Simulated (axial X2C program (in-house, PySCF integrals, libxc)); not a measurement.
# Sr₂⁻: relativistic diatomic calculation

- system: Sr₂⁻, single determinant with M_S = 1/2 and |Λ| = 1.
- method: TPSS, spin-free X2C-1e, Sr dyall-acv3z (cores contracted) (axial X2C program (in-house, PySCF integrals, libxc))

**The input**
```
{"zs": [38, 38], "q": -1, "bas": ["dyall-acv3z", "dyall-acv3z"], "levels": ["PBE0", "HF", "TPSS"], "cc": true, "r0": 3.7, "thr": -1.0, "nmax": 90, "npts": 10, "nst": 2, "ntry": 6}
```

The line is the task of a batch: nuclear charges, charge, bases, the levels to run, a first guess of the distance and further settings. This report covers TPSS without spin-orbit coupling. The log is that of the reference distance 4.214 Å.

Hardware: 1 thread of Arm Neoverse V1, 24 GiB of memory available, shared host.

Launched within a batch (the task file carries these settings):
```bash
python <driver script> task.json out
```

**The program's output**
```
spin-free X2C-1e  TPSS
basis functions 298  fitting functions 1520  grid points 5812
iter        total energy     max residual
   1      -6358.341560733     9.85e-02
   2      -6358.343593707     6.98e-03
   3      -6358.343873568     1.26e-02
   4      -6358.343940401     7.57e-04
   5      -6358.343952864     1.63e-03
   6      -6358.343961855     1.03e-03
   7      -6358.343964346     8.77e-05
   8      -6358.343964928     8.85e-05
   9      -6358.343965116     6.37e-05
  10      -6358.343965174     1.54e-05
  11      -6358.343965193     1.80e-05
  12      -6358.343965198     6.76e-06
converged
one-electron -9165.91041495  Coulomb 2837.85262869  exact exchange 0.00000000  xc functional -211.61790475  nuclear repulsion 181.33172581
```

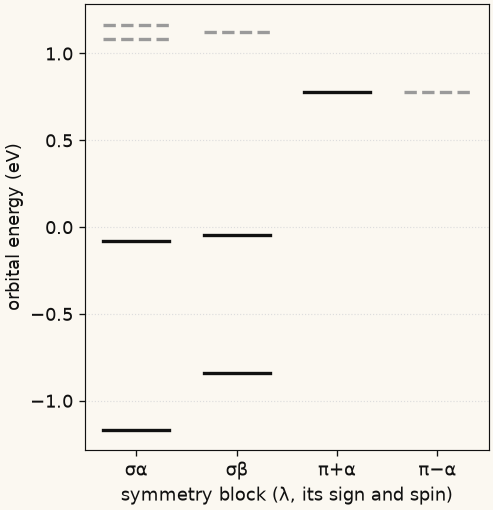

Figure 1. Orbital energies near the frontier at 4.21 Å, filled (solid) and empty (dashed); a label such as π−α means λ = −1 and α spin. The highest filled orbital (π+α; 37 % Sr p, 37 % Sr p) lies at 0.78 eV, the lowest empty one (π−α; 37 % Sr p, 37 % Sr p) at 0.78 eV. A filled level above zero is held only by the finite basis .

**What the run reported**

- outcome: not converged in a step after the SCF shown
- largest ⟨S²⟩ along the curve: 0.79
- wall time: 15 s
- peak memory: 0.82 GiB

**What went wrong**

The SCF whose log is shown converged, but a later step did not. The run therefore gave no full result.
